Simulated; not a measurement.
**Molecular dynamics of BSiH7 (part 1 of 3)**

System: BSiH7.
Method: RHF/def2-SVP.

It belongs to a series of runs on one base structure; here: dynamics from the highest image of the converged band. Figures and captions count atoms from 1; the log counts them from 0 in places.

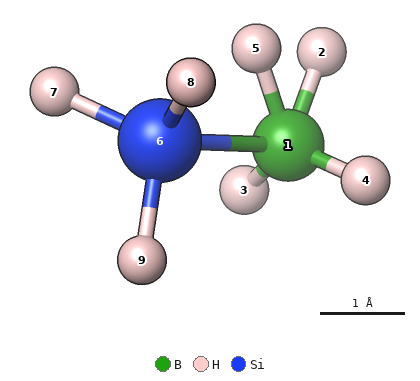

Fig. 1: The starting structure (ball-and-stick view, seen at a tilt; atoms are numbered from 1 in the order of the input). Bond lengths as drawn: B–H 1.20 to 1.27 Å, B–Si 2.10 Å and H–Si 1.48 Å.

## Input
```yaml
crystal:
  periodic: [false, false, false]
  atoms:
    - { symbol: B, position_ang: [-0.265278, -0.046794, -1.006267] }
    - { symbol: H, position_ang: [-1.04106, -1.038866, -1.201997] }
    - { symbol: H, position_ang: [0.742865, -0.331572, -1.588822] }
    - { symbol: H, position_ang: [-0.950331, 0.917238, -1.200817] }
    - { symbol: H, position_ang: [-0.705184, -0.895374, -0.197809] }
    - { symbol: Si, position_ang: [0.408889, 0.25678, 0.959541] }
    - { symbol: H, position_ang: [1.217877, -0.864455, 1.494822] }
    - { symbol: H, position_ang: [-0.677397, 0.552732, 1.924141] }
    - { symbol: H, position_ang: [1.269718, 1.450512, 0.817208] }
basis:
  gaussian: { orbitals: def2-SVP }
hamiltonian:
  xc: hf
md:
  timestep: 0.5
  n_steps: 200
  ensemble: nve
  temperature: 300.0
  initial_velocities: maxwell_boltzmann
  seed: 4324
```

Run on 1 thread of Arm Neoverse V2, 112 GiB of memory available, shared host.

Launched with:
```bash
dft run input.yaml --threads 1 --pin off --max-ram 2048MiB --backend cpu --events-out ev --progress --plain --runs-dir out
```

## The program's output
```
Engine: dft, aarch64-unknown-linux-gnu
Functional definition: HF
  exchange = exact_x
  correlation = 0
721 factors; integrals over basis functions are off by at most 4.0e-4 eV
mean field evaluation 1: about -8638.0203 eV, gradient 1.6e1 eV
mean field evaluation 2: about -8638.0213 eV, gradient 1.6e1 eV
mean field evaluation 4: about -8639.1692 eV, gradient 1.3e0 eV
mean field evaluation 8: about -8639.1772 eV, gradient 2.7e-5 eV
mean field -8639.17717058 eV, -317.4839051744 hartree, gradient 3.0e-5 eV, S^2 0.000000; 0 other end points of the search recorded, 0 dependent functions left out
the calculation of the forces begins
reference -8639.17717058 eV, -317.4839051744 hartree; 13, 13 occupied and 54, 54 virtual orbitals, 721 factors
md step     0: t =     0.00 fs  T =   300.0 K  F+E_penalty+E_count = -8639.17717058 eV  E_kin = 0.271446 eV  conserved = -8638.90572459 eV  (21 SCF iters)
these checks for a lower state are left out or cut short: starts, cluster_reference, orbital_swaps, neighbouring_geometries, increment
721 factors; integrals over basis functions are off by at most 4.0e-4 eV
mean field -8639.17376494 eV, -317.4837800193 hartree, gradient 1.3e-5 eV, S^2 0.000000; 0 other end points of the search recorded, 0 dependent functions left out
the calculation of the forces begins
reference -8639.17376494 eV, -317.4837800193 hartree; 13, 13 occupied and 54, 54 virtual orbitals, 721 factors
md step     1: t =     0.50 fs  T =   296.3 K  F+E_penalty+E_count = -8639.17376494 eV  E_kin = 0.268069 eV  conserved = -8638.90569599 eV  (21 SCF iters)
[... from here on the SCF iterations and repeated set-up lines of each step are left out, up to the last step ...]
md step     2: t =     1.00 fs  T =   285.7 K  F+E_penalty+E_count = -8639.16411133 eV  E_kin = 0.258502 eV  conserved = -8638.90560937 eV  (20 SCF iters)
md step     3: t =     1.50 fs  T =   269.8 K  F+E_penalty+E_count = -8639.14958450 eV  E_kin = 0.244104 eV  conserved = -8638.90548006 eV  (20 SCF iters)
md step     4: t =     2.00 fs  T =   250.8 K  F+E_penalty+E_count = -8639.13222918 eV  E_kin = 0.226897 eV  conserved = -8638.90533182 eV  (20 SCF iters)
md step     5: t =     2.50 fs  T =   231.2 K  F+E_penalty+E_count = -8639.11438403 eV  E_kin = 0.209192 eV  conserved = -8638.90519189 eV  (21 SCF iters)
md step     6: t =     3.00 fs  T =   213.5 K  F+E_penalty+E_count = -8639.09825230 eV  E_kin = 0.193167 eV  conserved = -8638.90508486 eV  (21 SCF iters)
md step     7: t =     3.50 fs  T =   199.5 K  F+E_penalty+E_count = -8639.08551861 eV  E_kin = 0.180492 eV  conserved = -8638.90502631 eV  (20 SCF iters)
md step     8: t =     4.00 fs  T =   190.2 K  F+E_penalty+E_count = -8639.07710304 eV  E_kin = 0.172083 eV  conserved = -8638.90501994 eV  (20 SCF iters)
md step     9: t =     4.50 fs  T =   185.7 K  F+E_penalty+E_count = -8639.07310271 eV  E_kin = 0.168045 eV  conserved = -8638.90505753 eV  (20 SCF iters)
md step    10: t =     5.00 fs  T =   185.4 K  F+E_penalty+E_count = -8639.07291960 eV  E_kin = 0.167797 eV  conserved = -8638.90512250 eV  (20 SCF iters)
md step    11: t =     5.50 fs  T =   188.2 K  F+E_penalty+E_count = -8639.07552246 eV  E_kin = 0.170327 eV  conserved = -8638.90519517 eV  (20 SCF iters)
md step    12: t =     6.00 fs  T =   192.9 K  F+E_penalty+E_count = -8639.07976206 eV  E_kin = 0.174504 eV  conserved = -8638.90525816 eV  (20 SCF iters)
md step    13: t =     6.50 fs  T =   198.2 K  F+E_penalty+E_count = -8639.08465741 eV  E_kin = 0.179358 eV  conserved = -8638.90529944 eV  (20 SCF iters)
md step    14: t =     7.00 fs  T =   203.7 K  F+E_penalty+E_count = -8639.08959662 eV  E_kin = 0.184282 eV  conserved = -8638.90531460 eV  (20 SCF iters)
md step    15: t =     7.50 fs  T =   209.0 K  F+E_penalty+E_count = -8639.09442534 eV  E_kin = 0.189120 eV  conserved = -8638.90530531 eV  (20 SCF iters)
md step    16: t =     8.00 fs  T =   214.6 K  F+E_penalty+E_count = -8639.09943570 eV  E_kin = 0.194159 eV  conserved = -8638.90527653 eV  (20 SCF iters)
md step    17: t =     8.50 fs  T =   221.1 K  F+E_penalty+E_count = -8639.10529475 eV  E_kin = 0.200061 eV  conserved = -8638.90523343 eV  (20 SCF iters)
md step    18: t =     9.00 fs  T =   229.6 K  F+E_penalty+E_count = -8639.11295813 eV  E_kin = 0.207780 eV  conserved = -8638.90517809 eV  (20 SCF iters)
md step    19: t =     9.50 fs  T =   241.5 K  F+E_penalty+E_count = -8639.12359698 eV  E_kin = 0.218483 eV  conserved = -8638.90511422 eV  (20 SCF iters)
md step    20: t =    10.00 fs  T =   258.0 K  F+E_penalty+E_count = -8639.13848637 eV  E_kin = 0.233431 eV  conserved = -8638.90505490 eV  (22 SCF iters)
md step    21: t =    10.50 fs  T =   280.4 K  F+E_penalty+E_count = -8639.15874196 eV  E_kin = 0.253711 eV  conserved = -8638.90503093 eV  (20 SCF iters)
md step    22: t =    11.00 fs  T =   309.2 K  F+E_penalty+E_count = -8639.18481348 eV  E_kin = 0.279729 eV  conserved = -8638.90508401 eV  (20 SCF iters)
md step    23: t =    11.50 fs  T =   343.3 K  F+E_penalty+E_count = -8639.21586450 eV  E_kin = 0.310625 eV  conserved = -8638.90523903 eV  (20 SCF iters)
md step    24: t =    12.00 fs  T =   380.2 K  F+E_penalty+E_count = -8639.24945118 eV  E_kin = 0.343978 eV  conserved = -8638.90547329 eV  (20 SCF iters)
md step    25: t =    12.50 fs  T =   415.8 K  F+E_penalty+E_count = -8639.28192423 eV  E_kin = 0.376209 eV  conserved = -8638.90571497 eV  (20 SCF iters)
md step    26: t =    13.00 fs  T =   446.1 K  F+E_penalty+E_count = -8639.30954485 eV  E_kin = 0.403664 eV  conserved = -8638.90588050 eV  (20 SCF iters)
md step    27: t =    13.50 fs  T =   468.4 K  F+E_penalty+E_count = -8639.32976473 eV  E_kin = 0.423846 eV  conserved = -8638.90591890 eV  (20 SCF iters)
md step    28: t =    14.00 fs  T =   482.1 K  F+E_penalty+E_count = -8639.34200690 eV  E_kin = 0.436173 eV  conserved = -8638.90583398 eV  (20 SCF iters)
md step    29: t =    14.50 fs  T =   488.5 K  F+E_penalty+E_count = -8639.34763126 eV  E_kin = 0.441961 eV  conserved = -8638.90567056 eV  (20 SCF iters)
md step    30: t =    15.00 fs  T =   490.4 K  F+E_penalty+E_count = -8639.34924047 eV  E_kin = 0.443748 eV  conserved = -8638.90549226 eV  (20 SCF iters)
md step    31: t =    15.50 fs  T =   491.1 K  F+E_penalty+E_count = -8639.34967765 eV  E_kin = 0.444317 eV  conserved = -8638.90536059 eV  (20 SCF iters)
md step    32: t =    16.00 fs  T =   492.6 K  F+E_penalty+E_count = -8639.35104337 eV  E_kin = 0.445721 eV  conserved = -8638.90532253 eV  (20 SCF iters)
md step    33: t =    16.50 fs  T =   495.7 K  F+E_penalty+E_count = -8639.35394936 eV  E_kin = 0.448549 eV  conserved = -8638.90540070 eV  (20 SCF iters)
md step    34: t =    17.00 fs  T =   499.1 K  F+E_penalty+E_count = -8639.35719016 eV  E_kin = 0.451613 eV  conserved = -8638.90557759 eV  (20 SCF iters)
md step    35: t =    17.50 fs  T =   499.9 K  F+E_penalty+E_count = -8639.35806755 eV  E_kin = 0.452288 eV  conserved = -8638.90577937 eV  (19 SCF iters)
md step    36: t =    18.00 fs  T =   494.8 K  F+E_penalty+E_count = -8639.35358701 eV  E_kin = 0.447708 eV  conserved = -8638.90587893 eV  (20 SCF iters)
md step    37: t =    18.50 fs  T =   482.6 K  F+E_penalty+E_count = -8639.34239830 eV  E_kin = 0.436642 eV  conserved = -8638.90575644 eV  (20 SCF iters)
md step    38: t =    19.00 fs  T =   465.4 K  F+E_penalty+E_count = -8639.32649656 eV  E_kin = 0.421076 eV  conserved = -8638.90542095 eV  (19 SCF iters)
md step    39: t =    19.50 fs  T =   448.5 K  F+E_penalty+E_count = -8639.31092493 eV  E_kin = 0.405840 eV  conserved = -8638.90508494 eV  (20 SCF iters)
md step    40: t =    20.00 fs  T =   437.2 K  F+E_penalty+E_count = -8639.30058693 eV  E_kin = 0.395561 eV  conserved = -8638.90502638 eV  (19 SCF iters)
md step    41: t =    20.50 fs  T =   432.1 K  F+E_penalty+E_count = -8639.29628725 eV  E_kin = 0.390984 eV  conserved = -8638.90530309 eV  (19 SCF iters)
md step    42: t =    21.00 fs  T =   429.1 K  F+E_penalty+E_count = -8639.29395654 eV  E_kin = 0.388281 eV  conserved = -8638.90567589 eV  (19 SCF iters)
md step    43: t =    21.50 fs  T =   422.5 K  F+E_penalty+E_count = -8639.28810399 eV  E_kin = 0.382252 eV  conserved = -8638.90585192 eV  (23 SCF iters)
md step    44: t =    22.00 fs  T =   409.4 K  F+E_penalty+E_count = -8639.27612832 eV  E_kin = 0.370398 eV  conserved = -8638.90573035 eV  (21 SCF iters)
md step    45: t =    22.50 fs  T =   391.8 K  F+E_penalty+E_count = -8639.25992601 eV  E_kin = 0.354512 eV  conserved = -8638.90541371 eV  (20 SCF iters)
md step    46: t =    23.00 fs  T =   375.1 K  F+E_penalty+E_count = -8639.24444420 eV  E_kin = 0.339365 eV  conserved = -8638.90507935 eV  (20 SCF iters)
md step    47: t =    23.50 fs  T =   364.8 K  F+E_penalty+E_count = -8639.23496226 eV  E_kin = 0.330088 eV  conserved = -8638.90487408 eV  (21 SCF iters)
md step    48: t =    24.00 fs  T =   364.6 K  F+E_penalty+E_count = -8639.23473235 eV  E_kin = 0.329855 eV  conserved = -8638.90487727 eV  (20 SCF iters)
md step    49: t =    24.50 fs  T =   374.2 K  F+E_penalty+E_count = -8639.24368722 eV  E_kin = 0.338596 eV  conserved = -8638.90509125 eV  (21 SCF iters)
md step    50: t =    25.00 fs  T =   390.1 K  F+E_penalty+E_count = -8639.25843062 eV  E_kin = 0.352999 eV  conserved = -8638.90543129 eV  (20 SCF iters)
md step    51: t =    25.50 fs  T =   406.6 K  F+E_penalty+E_count = -8639.27365697 eV  E_kin = 0.367936 eV  conserved = -8638.90572100 eV  (20 SCF iters)
md step    52: t =    26.00 fs  T =   419.1 K  F+E_penalty+E_count = -8639.28495887 eV  E_kin = 0.379212 eV  conserved = -8638.90574661 eV  (21 SCF iters)
md step    53: t =    26.50 fs  T =   427.3 K  F+E_penalty+E_count = -8639.29203077 eV  E_kin = 0.386611 eV  conserved = -8638.90542001 eV  (21 SCF iters)
md step    54: t =    27.00 fs  T =   436.3 K  F+E_penalty+E_count = -8639.29976610 eV  E_kin = 0.394805 eV  conserved = -8638.90496138 eV  (20 SCF iters)
md step    55: t =    27.50 fs  T =   453.2 K  F+E_penalty+E_count = -8639.31483276 eV  E_kin = 0.410028 eV  conserved = -8638.90480475 eV  (20 SCF iters)
md step    56: t =    28.00 fs  T =   479.9 K  F+E_penalty+E_count = -8639.33940064 eV  E_kin = 0.434241 eV  conserved = -8638.90515916 eV  (20 SCF iters)
md step    57: t =    28.50 fs  T =   511.1 K  F+E_penalty+E_count = -8639.36822888 eV  E_kin = 0.462481 eV  conserved = -8638.90574753 eV  (20 SCF iters)
md step    58: t =    29.00 fs  T =   537.7 K  F+E_penalty+E_count = -8639.39261788 eV  E_kin = 0.486499 eV  conserved = -8638.90611937 eV  (21 SCF iters)
md step    59: t =    29.50 fs  T =   553.6 K  F+E_penalty+E_count = -8639.40697528 eV  E_kin = 0.500896 eV  conserved = -8638.90607919 eV  (21 SCF iters)
md step    60: t =    30.00 fs  T =   559.4 K  F+E_penalty+E_count = -8639.41189447 eV  E_kin = 0.506151 eV  conserved = -8638.90574382 eV  (20 SCF iters)
md step    61: t =    30.50 fs  T =   560.6 K  F+E_penalty+E_count = -8639.41256866 eV  E_kin = 0.507217 eV  conserved = -8638.90535195 eV  (21 SCF iters)
md step    62: t =    31.00 fs  T =   563.7 K  F+E_penalty+E_count = -8639.41515205 eV  E_kin = 0.510049 eV  conserved = -8638.90510289 eV  (21 SCF iters)
md step    63: t =    31.50 fs  T =   573.0 K  F+E_penalty+E_count = -8639.42356524 eV  E_kin = 0.518464 eV  conserved = -8638.90510110 eV  (21 SCF iters)
md step    64: t =    32.00 fs  T =   588.4 K  F+E_penalty+E_count = -8639.43778674 eV  E_kin = 0.532441 eV  conserved = -8638.90534576 eV  (21 SCF iters)
md step    65: t =    32.50 fs  T =   605.8 K  F+E_penalty+E_count = -8639.45389768 eV  E_kin = 0.548177 eV  conserved = -8638.90572110 eV  (21 SCF iters)
md step    66: t =    33.00 fs  T =   618.9 K  F+E_penalty+E_count = -8639.46600575 eV  E_kin = 0.560004 eV  conserved = -8638.90600156 eV  (25 SCF iters)
md step    67: t =    33.50 fs  T =   623.2 K  F+E_penalty+E_count = -8639.46979736 eV  E_kin = 0.563850 eV  conserved = -8638.90594688 eV  (21 SCF iters)
md step    68: t =    34.00 fs  T =   619.5 K  F+E_penalty+E_count = -8639.46608897 eV  E_kin = 0.560568 eV  conserved = -8638.90552141 eV  (21 SCF iters)
md step    69: t =    34.50 fs  T =   614.6 K  F+E_penalty+E_count = -8639.46111774 eV  E_kin = 0.556060 eV  conserved = -8638.90505783 eV  (22 SCF iters)
md step    70: t =    35.00 fs  T =   615.1 K  F+E_penalty+E_count = -8639.46154238 eV  E_kin = 0.556524 eV  conserved = -8638.90501873 eV  (22 SCF iters)
md step    71: t =    35.50 fs  T =   621.5 K  F+E_penalty+E_count = -8639.46785642 eV  E_kin = 0.562386 eV  conserved = -8638.90547092 eV  (21 SCF iters)
md step    72: t =    36.00 fs  T =   627.2 K  F+E_penalty+E_count = -8639.47347473 eV  E_kin = 0.567484 eV  conserved = -8638.90599097 eV  (21 SCF iters)
md step    73: t =    36.50 fs  T =   624.0 K  F+E_penalty+E_count = -8639.47076237 eV  E_kin = 0.564612 eV  conserved = -8638.90614992 eV  (21 SCF iters)
md step    74: t =    37.00 fs  T =   609.5 K  F+E_penalty+E_count = -8639.45737161 eV  E_kin = 0.551490 eV  conserved = -8638.90588134 eV  (20 SCF iters)
md step    75: t =    37.50 fs  T =   588.0 K  F+E_penalty+E_count = -8639.43746624 eV  E_kin = 0.532066 eV  conserved = -8638.90540025 eV  (19 SCF iters)
md step    76: t =    38.00 fs  T =   567.6 K  F+E_penalty+E_count = -8639.41858920 eV  E_kin = 0.513617 eV  conserved = -8638.90497242 eV  (22 SCF iters)
md step    77: t =    38.50 fs  T =   555.6 K  F+E_penalty+E_count = -8639.40752257 eV  E_kin = 0.502744 eV  conserved = -8638.90477856 eV  (21 SCF iters)
md step    78: t =    39.00 fs  T =   555.3 K  F+E_penalty+E_count = -8639.40734896 eV  E_kin = 0.502466 eV  conserved = -8638.90488337 eV  (21 SCF iters)
md step    79: t =    39.50 fs  T =   564.9 K  F+E_penalty+E_count = -8639.41638689 eV  E_kin = 0.511155 eV  conserved = -8638.90523142 eV  (21 SCF iters)
md step    80: t =    40.00 fs  T =   578.6 K  F+E_penalty+E_count = -8639.42912999 eV  E_kin = 0.523488 eV  conserved = -8638.90564232 eV  (21 SCF iters)
md step    81: t =    40.50 fs  T =   589.4 K  F+E_penalty+E_count = -8639.43917177 eV  E_kin = 0.533323 eV  conserved = -8638.90584924 eV  (21 SCF iters)
md step    82: t =    41.00 fs  T =   594.2 K  F+E_penalty+E_count = -8639.44331618 eV  E_kin = 0.537657 eV  conserved = -8638.90565935 eV  (21 SCF iters)
md step    83: t =    41.50 fs  T =   595.8 K  F+E_penalty+E_count = -8639.44431828 eV  E_kin = 0.539124 eV  conserved = -8638.90519414 eV  (21 SCF iters)
md step    84: t =    42.00 fs  T =   601.2 K  F+E_penalty+E_count = -8639.44887210 eV  E_kin = 0.543964 eV  conserved = -8638.90490777 eV  (21 SCF iters)
md step    85: t =    42.50 fs  T =   614.3 K  F+E_penalty+E_count = -8639.46099993 eV  E_kin = 0.555855 eV  conserved = -8638.90514506 eV  (21 SCF iters)
md step    86: t =    43.00 fs  T =   631.6 K  F+E_penalty+E_count = -8639.47719885 eV  E_kin = 0.571482 eV  conserved = -8638.90571692 eV  (21 SCF iters)
md step    87: t =    43.50 fs  T =   644.3 K  F+E_penalty+E_count = -8639.48912475 eV  E_kin = 0.583002 eV  conserved = -8638.90612300 eV  (21 SCF iters)
md step    88: t =    44.00 fs  T =   646.2 K  F+E_penalty+E_count = -8639.49078459 eV  E_kin = 0.584699 eV  conserved = -8638.90608510 eV  (21 SCF iters)
md step    89: t =    44.50 fs  T =   637.8 K  F+E_penalty+E_count = -8639.48279391 eV  E_kin = 0.577093 eV  conserved = -8638.90570066 eV  (21 SCF iters)
md step    90: t =    45.00 fs  T =   625.4 K  F+E_penalty+E_count = -8639.47112742 eV  E_kin = 0.565887 eV  conserved = -8638.90524085 eV  (26 SCF iters)
md step    91: t =    45.50 fs  T =   616.8 K  F+E_penalty+E_count = -8639.46302809 eV  E_kin = 0.558085 eV  conserved = -8638.90494292 eV  (21 SCF iters)
md step    92: t =    46.00 fs  T =   617.0 K  F+E_penalty+E_count = -8639.46322581 eV  E_kin = 0.558294 eV  conserved = -8638.90493155 eV  (21 SCF iters)
md step    93: t =    46.50 fs  T =   626.3 K  F+E_penalty+E_count = -8639.47188631 eV  E_kin = 0.566677 eV  conserved = -8638.90520894 eV  (21 SCF iters)
md step    94: t =    47.00 fs  T =   639.8 K  F+E_penalty+E_count = -8639.48458810 eV  E_kin = 0.578937 eV  conserved = -8638.90565129 eV  (21 SCF iters)
md step    95: t =    47.50 fs  T =   650.2 K  F+E_penalty+E_count = -8639.49437066 eV  E_kin = 0.588353 eV  conserved = -8638.90601732 eV  (22 SCF iters)
md step    96: t =    48.00 fs  T =   651.5 K  F+E_penalty+E_count = -8639.49556095 eV  E_kin = 0.589522 eV  conserved = -8638.90603926 eV  (21 SCF iters)
md step    97: t =    48.50 fs  T =   643.4 K  F+E_penalty+E_count = -8639.48778402 eV  E_kin = 0.582141 eV  conserved = -8638.90564329 eV  (21 SCF iters)
md step    98: t =    49.00 fs  T =   631.8 K  F+E_penalty+E_count = -8639.47684046 eV  E_kin = 0.571703 eV  conserved = -8638.90513713 eV  (22 SCF iters)
md step    99: t =    49.50 fs  T =   624.5 K  F+E_penalty+E_count = -8639.47005378 eV  E_kin = 0.565049 eV  conserved = -8638.90500448 eV  (21 SCF iters)
md step   100: t =    50.00 fs  T =   623.3 K  F+E_penalty+E_count = -8639.46935443 eV  E_kin = 0.563988 eV  conserved = -8638.90536688 eV  (21 SCF iters)
md step   101: t =    50.50 fs  T =   623.0 K  F+E_penalty+E_count = -8639.46956872 eV  E_kin = 0.563734 eV  conserved = -8638.90583444 eV  (21 SCF iters)
md step   102: t =    51.00 fs  T =   616.6 K  F+E_penalty+E_count = -8639.46392766 eV  E_kin = 0.557953 eV  conserved = -8638.90597451 eV  (20 SCF iters)
md step   103: t =    51.50 fs  T =   602.0 K  F+E_penalty+E_count = -8639.45040582 eV  E_kin = 0.544694 eV  conserved = -8638.90571139 eV  (19 SCF iters)
md step   104: t =    52.00 fs  T =   583.3 K  F+E_penalty+E_count = -8639.43308021 eV  E_kin = 0.527821 eV  conserved = -8638.90525947 eV  (21 SCF iters)
md step   105: t =    52.50 fs  T =   568.2 K  F+E_penalty+E_count = -8639.41902987 eV  E_kin = 0.514140 eV  conserved = -8638.90488967 eV  (21 SCF iters)
md step   106: t =    53.00 fs  T =   563.0 K  F+E_penalty+E_count = -8639.41419151 eV  E_kin = 0.509428 eV  conserved = -8638.90476333 eV  (21 SCF iters)
md step   107: t =    53.50 fs  T =   569.9 K  F+E_penalty+E_count = -8639.42059327 eV  E_kin = 0.515660 eV  conserved = -8638.90493331 eV  (21 SCF iters)
```

Timing: the run behind this (9 atoms in its input) took 1.7 min of wall time on one thread of Arm Neoverse V2. The machine was shared, so the time is rough. The program was a development build.
